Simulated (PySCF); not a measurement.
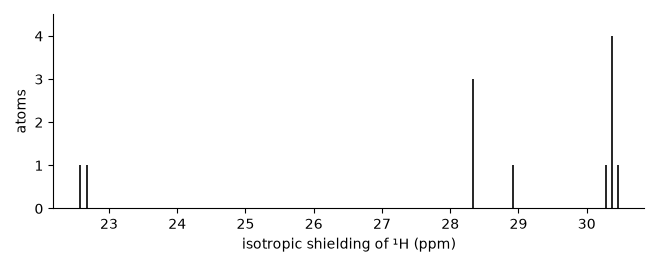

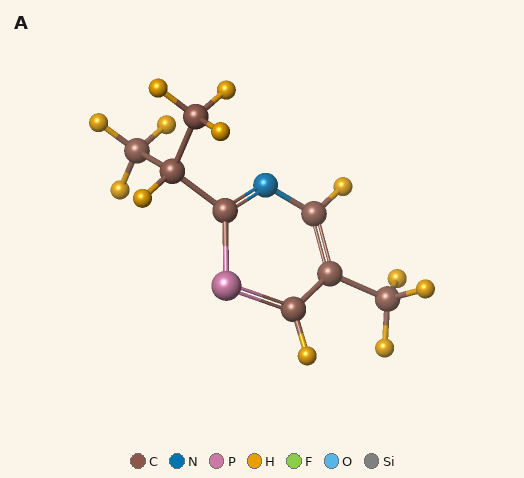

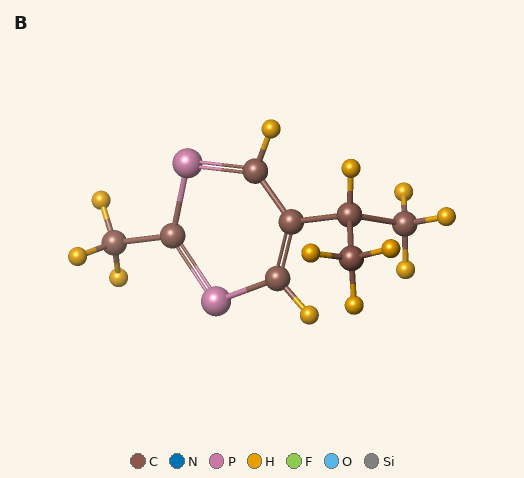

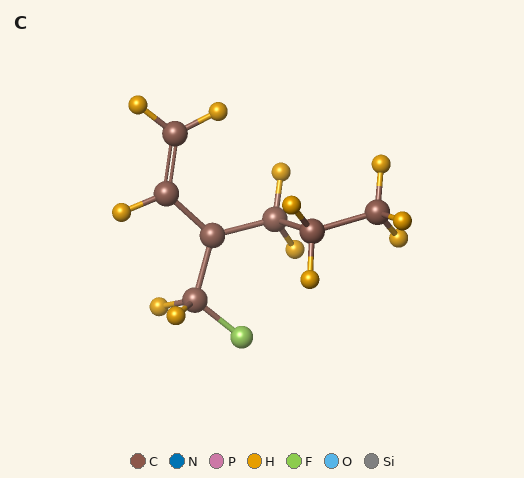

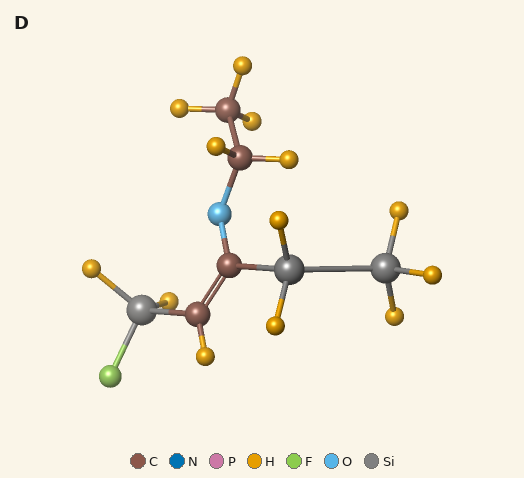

The sticks are computed shieldings of one of the molecules, for one fixed geometry (GFN2-xTB) with near-equal lines merged to their mean. Low shielding means a high chemical shift. Method: GIAO PBE0/pcSseg-1 NMR shielding, non-relativistic, gas phase (PySCF 2.14.0).

> Which molecule gives this pattern?

B, `Cc1pcc(C(C)C)cp1`. Its 12 H atoms give lines at 22.58, 22.68, 28.34 (3 atoms), 28.92, 30.28, 30.36 (4 atoms), 30.45 ppm.

The geometry is semi-empirical. Around P, Si such bond lengths and angles can be off by a tenth of an ångström or more and by several degrees, and values that hang on the shape move with them.

Time and hardware: 4 timed runs behind this (PBE0/pcSseg-1 NMR shielding; inputs of 20 to 22 atoms) took 44 to 70 s of wall time each, on one thread of various Arm Neoverse and Intel Xeon processors. The hosts were shared with other jobs, which can slow a run.
